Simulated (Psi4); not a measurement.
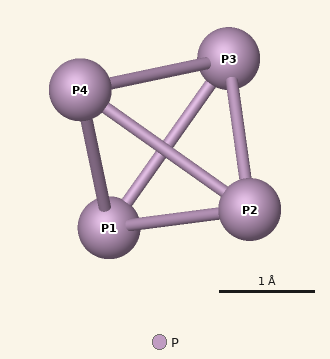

The input geometry (ball-and-stick view, seen at a tilt; atoms are numbered from 1 in the order of the input). Bond lengths as drawn: P–P 2.18 Å.

## Energy and gradient calculation of P4

The run: energy and gradient calculation of P4, SMILES p12p3p1p23. Method and program: PBE0/6-311+G**, RKS (Psi4 1.11).

The geometry comes from this level: PBE0-D4/def2-TZVP.

The input (job.inp)
```
memory 1600 mb

molecule m {
  0 1
  P     -0.724800    -0.100000     1.119400
  P      1.294900     0.109800     0.315700
  P     -0.185000    -1.091700    -0.749800
  P     -0.385100     1.081900    -0.685200
  units angstrom
  symmetry c1
}

set {
  basis    6-311+G**
  scf_type df
  guess    modhuckel
}

gradient('pbe0')
```

Run as:
```bash
psi4 -i job.inp -o job.out -n 1
```

The program's output
```
Psi4 1.11 release

gradient() will perform analytic gradient computation.

   => Loading Basis Set <=

    Name: 6-311+G**
    Role: ORBITAL
    Keyword: BASIS

         ---------------------------------------------------------
                                   SCF
                              RKS Reference
                        1 Threads,   1525 MiB Core
         ---------------------------------------------------------

  ==> Geometry <==

    Molecular point group: c1
    Full point group: C1

    Geometry (in Angstrom), charge = 0, multiplicity = 1:

       Center              X                  Y                   Z               Mass
    ------------   -----------------  -----------------  -----------------  -----------------
         P           -0.724800000000    -0.100000000000     1.119375000000    30.973761998420
         P            1.294900000000     0.109800000000     0.315675000000    30.973761998420
         P           -0.185000000000    -1.091700000000    -0.749825000000    30.973761998420
         P           -0.385100000000     1.081900000000    -0.685225000000    30.973761998420

  Running in c1 symmetry.

  Rotational constants: A =      0.11413  B =      0.11412  C =      0.11412 [cm^-1]
  Rotational constants: A =   3421.49232  B =   3421.34429  C =   3421.28712 [MHz]
  Nuclear repulsion =  327.132424195368571

  Charge       = 0
  Multiplicity = 1
  Electrons    = 60
  Nalpha       = 30
  Nbeta        = 30

  ==> Algorithm <==

  SCF Algorithm Type is DF.
  DIIS enabled.
  MOM disabled.
  Fractional occupation disabled.
  Guess Type is MODHUCKEL.
  Energy threshold   = 1.00e-08
  Density threshold  = 1.00e-08
  Integral threshold = 1.00e-12

  ==> Primary Basis <==

  Basis Set: 6-311+G**
    Blend: 6-311+G**
    Number of shells: 56
    Number of basis functions: 120
    Number of Cartesian functions: 124
    Spherical Harmonics?: true
    Max angular momentum: 2

  ==> DFT Potential <==

   => LibXC <=

    Version 7.1.2

   => Composite Functional: PBE0 <=

    PBE0 Hyb-GGA Exchange-Correlation Functional

    Deriv               =              1
    GGA                 =           TRUE
    Meta                =          FALSE

    Exchange Hybrid     =           TRUE
    MP2 Hybrid          =          FALSE

   => Exchange Functionals <=

    0.7500   Perdew, Burke & Ernzerhof

   => Exact (HF) Exchange <=

    0.2500               HF

   => Correlation Functionals <=

    1.0000   Perdew, Burke & Ernzerhof

   => LibXC Density Thresholds  <==

    XC_HYB_GGA_XC_PBEH:  1.00E-15

   => Molecular Quadrature <=

    Radial Scheme          =       TREUTLER
    Pruning Scheme         =           NONE
    Nuclear Scheme         =       TREUTLER

    Blocking Scheme        =         OCTREE
    BS radius alpha        =              1
    Pruning alpha          =              1
    Radial Points          =             75
    Spherical Points       =            302
    Total Points           =          87723
    Total Blocks           =            759
    Max Points             =            256
    Max Functions          =            107
    Weights Tolerance      =       1.00E-15

   => Loading Basis Set <=

    Name: (6-311+G** AUX)
    Role: JKFIT
    Keyword: DF_BASIS_SCF

  ==> Integral Setup <==

  DFHelper Memory: AOs need 0.066 GiB; user supplied 0.901 GiB.
  SCF_SUBTYPE=INCORE selected. In-core MEM_DF algorithm will be used.
  Using in-core AOs.

  ==> MemDFJK: Density-Fitted J/K Matrices <==

    J tasked:                   Yes
    K tasked:                   Yes
    wK tasked:                   No
    Memory [MiB]:               922
    Algorithm:                 Core
    Schwarz Cutoff:           1E-12
    Mask sparsity (%):       3.7500
    Fitting Condition:        1E-10

   => Auxiliary Basis Set <=

  Basis Set: (6-311+G** AUX)
    Blend: HEAVY-AUG-CC-PVTZ-JKFIT
    Number of shells: 168
    Number of basis functions: 584
    Number of Cartesian functions: 720
    Spherical Harmonics?: true
    Max angular momentum: 4

  Cached 100.0% of DFT collocation blocks in 0.217 [GiB].

  Minimum eigenvalue in the overlap matrix is 4.4521581310E-04.
  Reciprocal condition number of the overlap matrix is 5.4410483169E-05.
    Using symmetric orthogonalization.

  ==> Pre-Iterations <==

   -------------------------------------------------------
    Irrep   Nso     Nmo     Nalpha   Nbeta   Ndocc  Nsocc
   -------------------------------------------------------
     A        120     120      30      30      30       0
   -------------------------------------------------------
    Total     120     120      30      30      30       0
   -------------------------------------------------------

  ==> Iterations <==

                           Total Energy        Delta E     RMS |[F,P]|

   @DF-RKS iter   1: -1363.84767256679015   -1.36385e+03   1.54332e-02 DIIS/ADIIS
   @DF-RKS iter   2: -1363.92251074810702   -7.48382e-02   1.15560e-02 DIIS/ADIIS
   @DF-RKS iter   3: -1364.92300606979393   -1.00050e+00   2.21889e-03 DIIS/ADIIS
   @DF-RKS iter   4: -1364.96616074636177   -4.31547e-02   4.13225e-04 DIIS/ADIIS
   @DF-RKS iter   5: -1364.96737314620373   -1.21240e-03   2.07599e-05 DIIS
   @DF-RKS iter   6: -1364.96737766241267   -4.51621e-06   4.55227e-06 DIIS
   @DF-RKS iter   7: -1364.96737765660350    5.80917e-09   4.54299e-06 DIIS
   @DF-RKS iter   8: -1364.96737785983737   -2.03234e-07   5.10708e-07 DIIS
   @DF-RKS iter   9: -1364.96737786209110   -2.25373e-09   1.03807e-08 DIIS
   @DF-RKS iter  10: -1364.96737786209542   -4.32010e-12   1.98801e-09 DIIS
  Energy and wave function converged.

  ==> Post-Iterations <==

   Electrons on quadrature grid:
      Ntotal   =   60.0000122481 ; deviation = 1.225e-05

    Orbital Energies [Eh]
    ---------------------

    Doubly Occupied:

       1A    -77.238169     2A    -77.238165     3A    -77.238163
       4A    -77.238162     5A     -6.640099     6A     -6.639951
       7A     -6.639948     8A     -6.639947     9A     -4.775567
      10A     -4.774975    11A     -4.774972    12A     -4.774969
      13A     -4.773707    14A     -4.773705    15A     -4.773651
      16A     -4.773647    17A     -4.773646    18A     -4.773473
      19A     -4.773472    20A     -4.773470    21A     -0.855611
      22A     -0.568388    23A     -0.568378    24A     -0.568374
      25A     -0.369354    26A     -0.314978    27A     -0.314969
      28A     -0.314964    29A     -0.287361    30A     -0.287358

    Virtual:

      31A     -0.031084    32A     -0.031080    33A     -0.031072
      34A     -0.030141    35A     -0.030133    36A     -0.030129
      37A      0.022075    38A      0.059271    39A      0.059273
      40A      0.059278    41A      0.063994    42A      0.063995
      43A      0.070863    44A      0.075065    45A      0.075067
      46A      0.075071    47A      0.111082    48A      0.111087
      49A      0.111091    50A      0.142143    51A      0.142144
      52A      0.142150    53A      0.200116    54A      0.263627
      55A      0.263635    56A      0.263637    57A      0.266256
      58A      0.266258    59A      0.330094    60A      0.330105
      61A      0.330110    62A      0.359195    63A      0.359198
      64A      0.359200    65A      0.502213    66A      0.509737
      67A      0.509749    68A      0.509755    69A      0.553250
      70A      0.553251    71A      0.625959    72A      0.625962
      73A      0.625965    74A      0.732905    75A      0.732927
      76A      0.732936    77A      0.753274    78A      0.753277
      79A      0.753289    80A      0.796685    81A      0.824407
      82A      0.824409    83A      1.056835    84A      1.056850
      85A      1.056880    86A      1.067106    87A      1.067125
      88A      1.067135    89A      1.595771    90A      1.595777
      91A      1.595785    92A      1.620610    93A      1.620613
      94A      1.713106    95A      1.713110    96A      1.713113
      97A      1.864740    98A      1.910880    99A      1.910887
     100A      1.910903   101A      6.823560   102A      6.847218
     103A      6.847241   104A      6.847254   105A     13.922215
     106A     13.922225   107A     13.922226   108A     13.939995
     109A     13.939998   110A     13.940000   111A     13.955912
     112A     13.955915   113A     14.061660   114A     14.061665
     115A     14.061684   116A     14.291607   117A    163.170079
     118A    163.170538   119A    163.170566   120A    163.170578

    Final Occupation by Irrep:
              A
    DOCC [    30 ]
    NA   [    30 ]
    NB   [    30 ]

  @DF-RKS Final Energy: -1364.96737786209542

   => Energetics <=

    Nuclear Repulsion Energy =            327.1324241953685714
    One-Electron Energy =               -2540.2090568369712855
    Two-Electron Energy =                 918.0347285890376270
    DFT Exchange-Correlation Energy =     -69.9254738095304447
    Empirical Dispersion Energy =           0.0000000000000000
    VV10 Nonlocal Energy =                  0.0000000000000000
    Total Energy =                      -1364.9673778620958728

Computation Completed

Properties will be evaluated at   0.000000,   0.000000,   0.000000 [a0]

Properties computed using the SCF density matrix

 Multipole Moments:

 ------------------------------------------------------------------------------------
     Multipole            Electronic (a.u.)      Nuclear  (a.u.)        Total (a.u.)
 ------------------------------------------------------------------------------------

 L = 1.  Multiply by 2.5417464519 to convert [e a0] to [Debye]
 Dipole X            :         -0.0000208           -0.0000000           -0.0000208
 Dipole Y            :         -0.0000101           -0.0000000           -0.0000101
 Dipole Z            :         -0.0000088            0.0000000           -0.0000088
 Magnitude           :                                                    0.0000247

 ------------------------------------------------------------------------------------

	total time  =          2 seconds =       0.03 minutes

         ------------------------------------------------------------
                                   SCF GRAD
         ------------------------------------------------------------

  ==> Geometry <==

    Molecular point group: c1
    Full point group: C1

    Geometry (in Angstrom), charge = 0, multiplicity = 1:

       Center              X                  Y                   Z               Mass
    ------------   -----------------  -----------------  -----------------  -----------------
         P           -0.724800000000    -0.100000000000     1.119375000000    30.973761998420
         P            1.294900000000     0.109800000000     0.315675000000    30.973761998420
         P           -0.185000000000    -1.091700000000    -0.749825000000    30.973761998420
         P           -0.385100000000     1.081900000000    -0.685225000000    30.973761998420

  Nuclear repulsion =  327.132424195368571

  ==> Basis Set <==

  Basis Set: 6-311+G**
    Blend: 6-311+G**
    Number of shells: 56
    Number of basis functions: 120
    Number of Cartesian functions: 124
    Spherical Harmonics?: true
    Max angular momentum: 2

  ==> DFJKGrad: Density-Fitted SCF Gradients <==

    Gradient:                    1
    J tasked:                  Yes
    K tasked:                  Yes
    wK tasked:                  No
    Integrals threads:           1
    Memory [MiB]:             1144
    Schwarz Cutoff:          1E-12
    Fitting Condition:       1E-10

   => Auxiliary Basis Set <=

  Basis Set: (6-311+G** AUX)
    Blend: HEAVY-AUG-CC-PVTZ-JKFIT
    Number of shells: 168
    Number of basis functions: 584
    Number of Cartesian functions: 720
    Spherical Harmonics?: true
    Max angular momentum: 4

  ==> DFT Potential <==

   => LibXC <=

    Version 7.1.2

   => Composite Functional: PBE0 <=

    PBE0 Hyb-GGA Exchange-Correlation Functional

    Deriv               =              1
    GGA                 =           TRUE
    Meta                =          FALSE

    Exchange Hybrid     =           TRUE
    MP2 Hybrid          =          FALSE

   => Exchange Functionals <=

    0.7500   Perdew, Burke & Ernzerhof

   => Exact (HF) Exchange <=

    0.2500               HF

   => Correlation Functionals <=

    1.0000   Perdew, Burke & Ernzerhof

   => LibXC Density Thresholds  <==

    XC_HYB_GGA_XC_PBEH:  1.00E-15

   => Molecular Quadrature <=

    Radial Scheme          =       TREUTLER
    Pruning Scheme         =           NONE
    Nuclear Scheme         =       TREUTLER

    Blocking Scheme        =         OCTREE
    BS radius alpha        =              1
    Pruning alpha          =              1
    Radial Points          =             75
    Spherical Points       =            302
    Total Points           =          87723
    Total Blocks           =            759
    Max Points             =            256
    Max Functions          =            107
    Weights Tolerance      =       1.00E-15

  -Total Gradient:
     Atom            X                  Y                   Z
    ------   -----------------  -----------------  -----------------
       1        0.003849269564     0.000514603077    -0.005968779478
       2       -0.006867474929    -0.000632810070    -0.001692110048
       3        0.001035118428     0.005795929157     0.004017145993
       4        0.002007842062    -0.005720406543     0.003632331954

	total time  =          2 seconds =       0.03 minutes

    Psi4 run time: 0:00:03.98
```

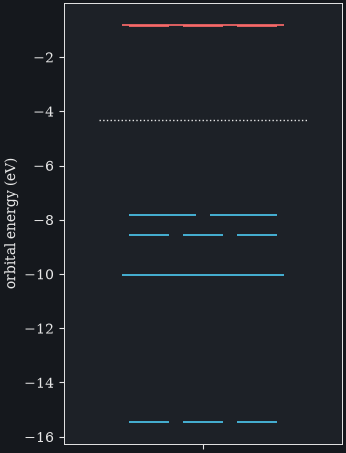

Orbital energies near the frontier; the dotted line parts filled from empty levels, and levels within 0.02 eV of each other stand side by side. Highest filled −7.82 eV, lowest empty −0.85 eV, 6.97 eV apart.

Summary

```tsv
quantity	value
outcome	converged
total energy	−1364.967378 hartree
basis functions	120
largest force	0.367 eV/Å
HOMO	−7.82 eV
LUMO	−0.85 eV
dipole moment	0.00 D
hardware	1 thread of Intel Xeon (Granite Rapids), 176 GiB of memory available, shared host
wall time	4.8 s
peak memory	0.5 GiB
```
